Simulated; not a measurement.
This input was run:

```
crystal:
  lattice:
    - [0.0, 3.952006, 0.0]
    - [3.952006, 0.0, 0.0]
    - [1.976003, 1.976003, -6.854291]
  atoms:
    - { symbol: K, position: [0.0, 0.0, 0.0] }
    - { symbol: Mn, position: [0.75, 0.25, 0.5] }
    - { symbol: Mn, position: [0.25, 0.75, 0.5] }
    - { symbol: Os, position: [0.3362, 0.3362, 0.3276] }
    - { symbol: Os, position: [0.6638, 0.6638, 0.6724] }
  symmetry: { tolerance: 0.0003 }
kpoints:
  mp_grid: { grid: [9, 9, 5], shift: [0, 0, 0] }
  band_path:
    path:
      - [0.0, 0.0, 0.0]
      - [0.5, 0.5, 0.5]
      - [0.5, 0.5, 0.25]
      - [0.0, 0.5, 0.0]
      - [0.0, 0.0, 0.0]
      - [0.0, 0.0, -0.5]
      - [0.0, 0.4584453, -0.27077735]
    npoints: 8
magnetization:
  spin_polarized: false
scf:
  occupations: { method: fermi_dirac }
  lower_state_search: "off"
  max_iter: 200
hamiltonian:
  pseudopotentials: { kind: paw }
  xc: pbesol
basis:
  ecutwfc: 420
  fft_grid_basis: typed
output:
  forces: true
  stress: true
  eigenvalues: true
  bader: true
  populations: true
  elf: true
  write_potential: true
  volumetric_format: npy
  dos:
    e_range: [-12, 8]
    de: 0.05
    projected: { site_lists: { K: [K], Mn: [Mn], Os: [Os] } }
checkpoint:
  read: saved_state
```

What will the band structure and density of states look like? The path is Γ–X–P–N–Γ–M–S.

A metal: 3 bands cross the Fermi level along this path. Bands cross the Fermi level on Γ–X, P–N, N–Γ and M–S, and not on X–P and Γ–M. At Γ the nearest levels lie 0.23 eV below and 0.28 eV above the Fermi level. The density of states at the Fermi level is about 7.1 per eV and cell (mean within 0.25 eV), or 1.4 per atom.

The run has no spin polarisation, so a magnetic state may lie lower. The structure was built from a prototype or by substitution, so it need not be a known phase. The atoms aren't at rest in this cell (largest force 0.3 eV/Å), so the relaxed material can differ. Spin-orbit coupling is left out, which matters for Os.

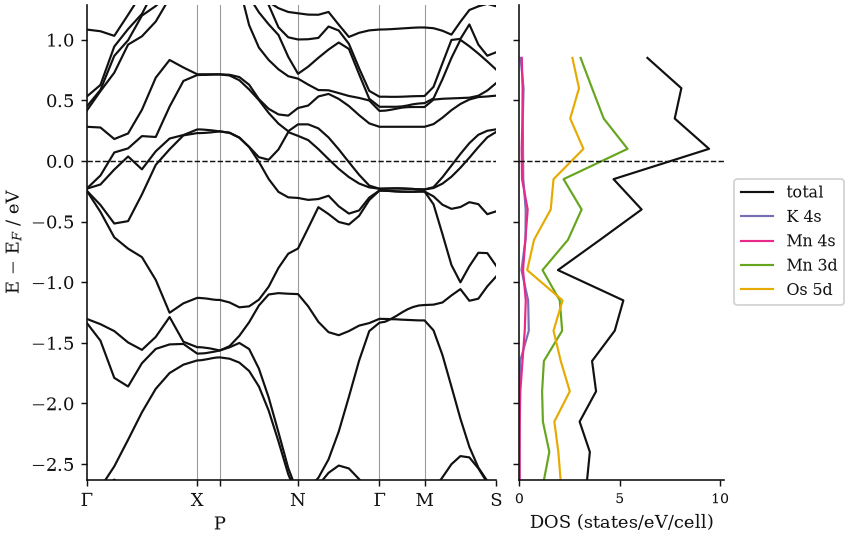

Band structure and density of states. Energies are counted from the Fermi level. The path runs straight from each named point to the next. The partial curves are projected on Löwdin-orthogonalised atomic shells.

Simulated data, not a measurement (program: the program).

The run behind this (5 atoms in its input) took 54 s of wall time on one thread (processor not recorded). The program was a development build.
